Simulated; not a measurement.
LuAlAs$_{2}$: single-point calculation (part 1 of 2)

System: LuAlAs$_{2}$ (4 atoms in the cell).
Method: independent-particle optics of PBE with spin-orbit coupling bands, plane waves, PAW.

The structure was built on a prototype by a generator; it need not be a known phase. The geometry comes from this level: r2SCAN.

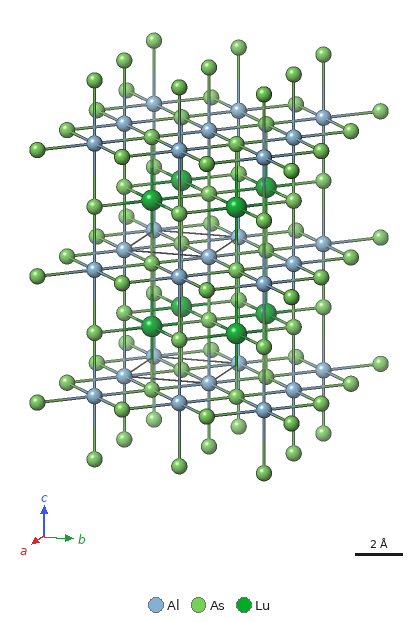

Figure 1. The structure as given in the input (ball-and-stick view of the cell of the calculation, repeated 2 × 2 × 2, seen slightly off an axis; bonded neighbours outside the cell are drawn too). An atom can appear more than once, as a periodic image. Near neighbours in the periodic cell (some may lie outside the picture): Al has 6 As at 2.75 to 2.81 Å; As has 2 Al at 2.81 Å and 4 Lu at 2.75 Å; Lu has 6 As at 2.75 to 2.81 Å; As has 4 Al at 2.75 Å and 2 Lu at 2.81 Å.

### Summary

| quantity | value |
| --- | --- |
| outcome | converged |
| space group (tolerance 0.01 Å) | P4/mmm (123) |
| electrons treated | 58 |
| free energy | −25002.2421 eV |
| Fermi energy | 11.050 eV |
| band gap | none (metallic) |
| net moment of the cell | 0.00 μB |
| integrated absolute moment | 0.00 μB |
| hardware | 4 threads of Intel Xeon @ 2.50GHz (Skylake/Cascade Lake), 16 GiB of memory available, shared host |
| wall time | 6.2 min (CPU time 14 min) |
| peak memory | 1.4 GiB |

The program warns: the optical spectrum is taken on partly filled bands.

### The input
```yaml
crystal:
  lattice:
    - [3.8827437421, 0.0, 0.0]
    - [0.0, 3.8827437421, 0.0]
    - [0.0, 0.0, 5.6197689239]
  atoms:
    - { symbol: Al, position: [0.0, 0.0, 0.0] }
    - { symbol: As, position: [0.0, 0.0, 0.5] }
    - { symbol: Lu, position: [0.5, 0.5, 0.5] }
    - { symbol: As, position: [0.5, 0.5, 0.0] }
kpoints:
  mp_grid: { grid: [4, 4, 4] }
hamiltonian:
  xc: pbe
scf:
  occupations: { method: fermi_dirac, width: 0.02 }
  n_extra_bands: 32
magnetization:
  noncollinear: true
  spin_orbit: true
output:
  optics: { e_range: [0, 12], de: 0.05, sigma: 0.1, bands: scf }
```

Launched with:
```bash
dft run input.yaml --threads 4 --pin off --max-ram 3686MiB --backend cpu --events-out ev --progress --plain --runs-dir out
```

### What the program printed
```
scf.n_extra_bands = 32 over 58 filled bands (N_el = 58.0): the run solves 90 bands
Engine: dft, x86_64-unknown-linux-gnu
Pseudopotentials: kind: paw_fr
Pseudopotential: Al, paw_fr, valence charge 3, recommended cutoff 420 eV (normal), Al.paw#standard-fr
Pseudopotential: As, paw_fr, valence charge 15, recommended cutoff 420 eV (normal), As.paw#standard-fr
Pseudopotential: Lu, paw_fr, valence charge 25, recommended cutoff 420 eV (normal), Lu.paw#standard-fr
Functional definition: PBE
  parameter kappa = 0.804
  parameter beta = 0.06672455060314922
  exchange = pbe_x(kappa = kappa, mu = beta*pi^2/3)
  correlation = pbe_c(beta = beta)
non-collinear run that drives no moment, with spin-orbit: no starting moment large enough to seed its density (crystal.atoms[].spin), no starting occupations that ask for one, no magnetisation constraint and no magnetic field, so the semilocal B_xc is pinned to zero
Crystal: 4 atoms, lattice volume = 84.722 Å³
Basis set: ecut = 420 eV, 1675 PW (Γ)
Bands: 90, of which v1, the nominal top of the filled ones, is band 58 counted from 1 (57 counted from 0)
Symmetry: 16 space group operations + 16 with time reversal
Magnetic group: BNS 123.340 (UNI 1000), of the structure as read, at distance tolerance 4.4e-5 Å
k-points: 18 of 64
Projection manifold: j_resolved (fully-relativistic pseudo-atomic orbitals)
Non-local potential: Al, projectors of the file, l = 0: 2, l = 1: 4, l = 2: 2
Non-local potential: As, projectors of the file, l = 0: 2, l = 1: 4, l = 2: 6, l = 3: 2
Non-local potential: Lu, projectors of the file, l = 0: 3, l = 1: 4, l = 2: 4, l = 3: 6
PAW form: soft (Blöchl's): semilocal exchange-correlation on the pseudo side does not see the compensation charge
PAW one-centre angular grid: Al, 110 points (default); XC on 64 Gauss nodes
PAW one-centre angular grid: As, 590 points (default); XC on 64 Gauss nodes
PAW one-centre angular grid: Lu, 590 points (default); XC on 64 Gauss nodes
Initial density: superposition of atomic densities (chi_scale 0.1, normalization cell, long waves kept (reshape's long-wave potential 0.02 eV rms))
Initial wavefunctions: pseudopotential atomic-orbital guess
Functional: x = pbe(κ = 0.804, μ = 0.2195149727645171), c = pbe(β = 0.06672455060314922)
SCF iter   1: F=—  HF=-25004.604711 eV  |F-HF|=—  |Δ(HF+E_count)|=         —  Δρ=6.65e-2  dr2=9.46e0  dr2_m=0.00e0 (ungated)  ethr=3.10e-3  |M|=0.00e0 ∫|m|=0.00e0 μB  |m|>n=0.0e0 m-floor=0.0e0 τ_xc=0.0e0  β_m=0.30  ⟨swp⟩=6.6  Hψ=4312  notcnv=0  defer=222
preconditioner: auto → Kerker (q_TF=auto, 2.561 Å⁻¹)  [metal: Δε(μ)=0.042 eV  Ē_g=13.263 eV  σ=0.020 eV  W_gap=0.44  n_scr=28 (ndim 8)  ℏωp=22.1 eV  f_vac=0.000  D(μ)=3.93/eV (n_scr^D=36)]
spin=Noncollinear: Kerker preconditioning applied to the charge; magnetization (m_x, m_y, m_z) channels mix plain (no charge-response kernel on spin).
SCF iter   2: F=—  HF=-25003.478432 eV  |F-HF|=—  |Δ(HF+E_count)|=    1.13e0  Δρ=4.39e-2  dr2=4.64e0  dr2_m=0.00e0 (ungated)  ethr=3.10e-3  |M|=0.00e0 ∫|m|=0.00e0 μB  |m|>n=0.0e0 m-floor=0.0e0 τ_xc=0.0e0  β_m=0.51  ⟨swp⟩=2.9  Hψ=1374  notcnv=0  defer=444
preconditioner: auto → Resta (q_TF=auto, 2.561 Å⁻¹)  ε∞=4.1  [insulator: Δε(μ)=0.056 eV  Ē_g=12.481 eV  σ=0.020 eV  W_gap=0.60  n_scr=28 (ndim 8)  ℏωp=22.1 eV  f_vac=0.000  D(μ)=3.35/eV (n_scr^D=28)  ε∞_Penn≈4.1]
spin=Noncollinear: Resta preconditioning applied to the charge; magnetization (m_x, m_y, m_z) channels mix plain (no charge-response kernel on spin).
SCF iter   3: F=—  HF=-25002.406238 eV  |F-HF|=—  |Δ(HF+E_count)|=    1.07e0  Δρ=1.92e-2  dr2=5.46e-1  dr2_m=0.00e0 (ungated)  ethr=3.10e-3  |M|=0.00e0 ∫|m|=0.00e0 μB  |m|>n=0.0e0 m-floor=0.0e0 τ_xc=0.0e0  β_m=0.46  ⟨swp⟩=3.1  Hψ=1223  notcnv=0  defer=450
SCF iter   4: F=—  HF=-25002.212424 eV  |F-HF|=—  |Δ(HF+E_count)|=   1.94e-1  Δρ=6.54e-3  dr2=2.20e-2  dr2_m=0.00e0 (ungated)  ethr=9.42e-4  |M|=0.00e0 ∫|m|=0.00e0 μB  |m|>n=0.0e0 m-floor=0.0e0 τ_xc=0.0e0  β_m=0.60  ⟨swp⟩=3.2  Hψ=1605  notcnv=0  defer=464
SCF iter   5: F=—  HF=-25002.238524 eV  |F-HF|=—  |Δ(HF+E_count)|=   2.61e-2  Δρ=3.31e-3  dr2=6.55e-3  dr2_m=0.00e0 (ungated)  ethr=3.79e-5  |M|=0.00e0 ∫|m|=0.00e0 μB  |m|>n=0.0e0 m-floor=0.0e0 τ_xc=0.0e0  β_m=0.79  ⟨swp⟩=3.1  Hψ=2023  notcnv=0  defer=472
SCF iter   6: F=—  HF=-25002.242378 eV  |F-HF|=—  |Δ(HF+E_count)|=   3.85e-3  Δρ=1.23e-3  dr2=1.74e-3  dr2_m=0.00e0 (ungated)  ethr=1.13e-5  |M|=0.00e0 ∫|m|=0.00e0 μB  |m|>n=0.0e0 m-floor=0.0e0 τ_xc=0.0e0  β_m=0.74  ⟨swp⟩=3.0  Hψ=1438  notcnv=0  defer=472
SCF iter   7: F=—  HF=-25002.242140 eV  |F-HF|=—  |Δ(HF+E_count)|=   2.39e-4  Δρ=6.19e-4  dr2=4.27e-4  dr2_m=0.00e0 (ungated)  ethr=3.00e-6  |M|=0.00e0 ∫|m|=0.00e0 μB  |m|>n=0.0e0 m-floor=0.0e0 τ_xc=0.0e0  β_m=0.76  ⟨swp⟩=2.4  Hψ=1517  notcnv=0  defer=472
SCF iter   8: F=—  HF=-25002.242142 eV  |F-HF|=—  |Δ(HF+E_count)|=   2.70e-6  Δρ=2.75e-4  dr2=8.29e-5  dr2_m=0.00e0 (ungated)  ethr=7.37e-7  |M|=0.00e0 ∫|m|=0.00e0 μB  |m|>n=0.0e0 m-floor=0.0e0 τ_xc=0.0e0  β_m=0.83  ⟨swp⟩=2.9  Hψ=1132  notcnv=0  defer=472
SCF iter   9: F=—  HF=-25002.242137 eV  |F-HF|=—  |Δ(HF+E_count)|=   5.14e-6  Δρ=7.74e-5  dr2=7.27e-6  dr2_m=0.00e0 (ungated)  ethr=1.43e-7  |M|=0.00e0 ∫|m|=0.00e0 μB  |m|>n=0.0e0 m-floor=0.0e0 τ_xc=0.0e0  β_m=0.76  ⟨swp⟩=2.4  Hψ=1122  notcnv=0  defer=472
SCF iter  10: F=—  HF=-25002.242134 eV  |F-HF|=—  |Δ(HF+E_count)|=   3.26e-6  Δρ=2.67e-5  dr2=5.52e-7  dr2_m=0.00e0 (ungated)  ethr=1.25e-8  |M|=0.00e0 ∫|m|=0.00e0 μB  |m|>n=0.0e0 m-floor=0.0e0 τ_xc=0.0e0  β_m=0.83  ⟨swp⟩=3.0  Hψ=1281  notcnv=0  defer=472
SCF iter  11: F=—  HF=-25002.242135 eV  |F-HF|=—  |Δ(HF+E_count)|=   8.74e-7  Δρ=6.54e-6  dr2=4.30e-8  dr2_m=0.00e0 (ungated)  ethr=9.51e-10  |M|=0.00e0 ∫|m|=0.00e0 μB  |m|>n=0.0e0 m-floor=0.0e0 τ_xc=0.0e0  β_m=0.81  ⟨swp⟩=2.8  Hψ=1134  notcnv=0  defer=472
SCF iter  12: F=—  HF=-25002.242135 eV  |F-HF|=—  |Δ(HF+E_count)|=   2.82e-8  Δρ=2.10e-6  dr2=2.80e-9  dr2_m=0.00e0 (ungated)  ethr=7.41e-11  |M|=0.00e0 ∫|m|=0.00e0 μB  |m|>n=0.0e0 m-floor=0.0e0 τ_xc=0.0e0  β_m=0.90  ⟨swp⟩=3.1  Hψ=1565  notcnv=0  defer=472
SCF iter  13: F=—  HF=-25002.242135 eV  |F-HF|=—  |Δ(HF+E_count)|=  7.35e-10  Δρ=6.14e-7  dr2=2.49e-10  dr2_m=0.00e0 (ungated)  ethr=4.83e-12  |M|=0.00e0 ∫|m|=0.00e0 μB  |m|>n=0.0e0 m-floor=0.0e0 τ_xc=0.0e0  β_m=0.95  ⟨swp⟩=2.1  Hψ=1090  notcnv=0  defer=472
SCF iter  14: F=—  HF=-25002.242135 eV  |F-HF|=—  |Δ(HF+E_count)|=  5.82e-11  Δρ=3.10e-7  dr2=6.94e-11  dr2_m=0.00e0 (ungated)  ethr=1.00e-12  |M|=0.00e0 ∫|m|=0.00e0 μB  |m|>n=0.0e0 m-floor=0.0e0 τ_xc=0.0e0  β_m=0.78  ⟨swp⟩=3.0  Hψ=1450  notcnv=0  defer=472
SCF iter  15: F=-25002.242135 eV  HF=-25002.242135 eV  |F-HF|=0.00e0  |Δ(HF+E_count)|=  5.82e-11  Δρ=6.04e-8  dr2=2.82e-12  dr2_m=0.00e0 (ungated)  ethr=1.00e-12  |M|=0.00e0 ∫|m|=0.00e0 μB  |m|>n=0.0e0 m-floor=0.0e0 τ_xc=0.0e0  ⟨swp⟩=13.8  Hψ=6168  notcnv=0
SCF 1 converged in 15 iterations: F = -25002.242135 eV  dr2 = 2.82e-12
  greatest PAW one-centre occupation: 0.999 electrons in one spin orbital (limit 2), on the As atom at site 1 (counted from 0), in its partial waves of l = 2
```

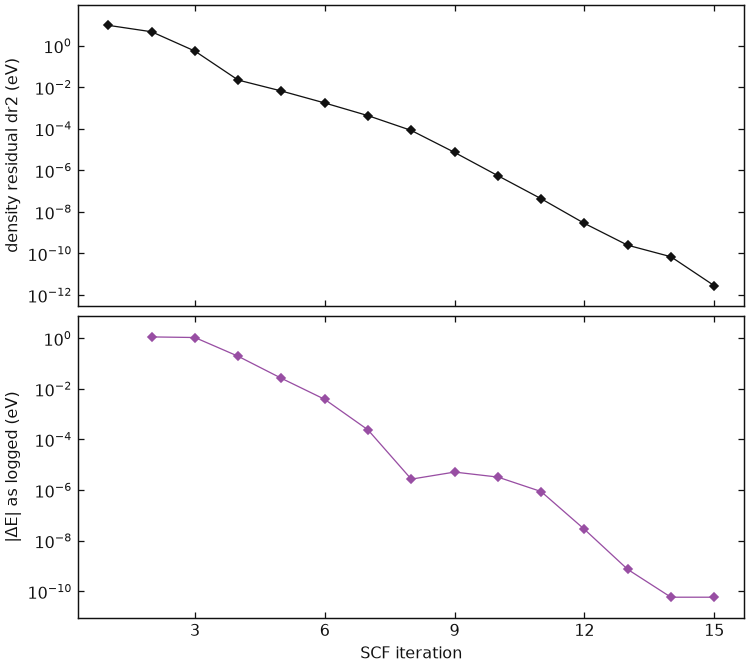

Figure 2. Convergence of the self-consistent field: density residual dr2 and size of the energy change against the SCF iteration. The residual falls at every step.

```
Optics k sum: 0 of 18 k-points
Optics k sum: 1 of 18 k-points
Optics k sum: 2 of 18 k-points
Optics k sum: 3 of 18 k-points
Optics k sum: 4 of 18 k-points
Optics k sum: 5 of 18 k-points
Optics k sum: 6 of 18 k-points
Optics k sum: 7 of 18 k-points
Optics k sum: 8 of 18 k-points
Optics k sum: 9 of 18 k-points
Optics k sum: 10 of 18 k-points
Optics k sum: 11 of 18 k-points
Optics k sum: 12 of 18 k-points
Optics k sum: 13 of 18 k-points
Optics k sum: 14 of 18 k-points
Optics k sum: 15 of 18 k-points
Optics k sum: 16 of 18 k-points
Optics k sum: 17 of 18 k-points
Optics k sum: 18 of 18 k-points
Optics k sum: 0 of 18 k-points
Optics k sum: 1 of 18 k-points
Optics k sum: 2 of 18 k-points
Optics k sum: 3 of 18 k-points
Optics k sum: 4 of 18 k-points
Optics k sum: 5 of 18 k-points
Optics k sum: 6 of 18 k-points
Optics k sum: 7 of 18 k-points
Optics k sum: 8 of 18 k-points
Optics k sum: 9 of 18 k-points
Optics k sum: 10 of 18 k-points
Optics k sum: 11 of 18 k-points
Optics k sum: 12 of 18 k-points
Optics k sum: 13 of 18 k-points
Optics k sum: 14 of 18 k-points
Optics k sum: 15 of 18 k-points
Optics k sum: 16 of 18 k-points
Optics k sum: 17 of 18 k-points
Optics k sum: 18 of 18 k-points
Optics k sum: 0 of 18 k-points
Optics k sum: 1 of 18 k-points
Optics k sum: 2 of 18 k-points
Optics k sum: 3 of 18 k-points
Optics k sum: 4 of 18 k-points
Optics k sum: 5 of 18 k-points
Optics k sum: 6 of 18 k-points
Optics k sum: 7 of 18 k-points
Optics k sum: 8 of 18 k-points
Optics k sum: 9 of 18 k-points
Optics k sum: 10 of 18 k-points
Optics k sum: 11 of 18 k-points
Optics k sum: 12 of 18 k-points
Optics k sum: 13 of 18 k-points
Optics k sum: 14 of 18 k-points
Optics k sum: 15 of 18 k-points
Optics k sum: 16 of 18 k-points
Optics k sum: 17 of 18 k-points
Optics k sum: 18 of 18 k-points
Optics k sum: 0 of 18 k-points
Optics k sum: 1 of 18 k-points
Optics k sum: 2 of 18 k-points
Optics k sum: 3 of 18 k-points
Optics k sum: 4 of 18 k-points
Optics k sum: 5 of 18 k-points
Optics k sum: 6 of 18 k-points
Optics k sum: 7 of 18 k-points
Optics k sum: 8 of 18 k-points
Optics k sum: 9 of 18 k-points
Optics k sum: 10 of 18 k-points
Optics k sum: 11 of 18 k-points
Optics k sum: 12 of 18 k-points
Optics k sum: 13 of 18 k-points
Optics k sum: 14 of 18 k-points
Optics k sum: 15 of 18 k-points
Optics k sum: 16 of 18 k-points
Optics k sum: 17 of 18 k-points
Optics k sum: 18 of 18 k-points
Optics k sum: 0 of 18 k-points
```
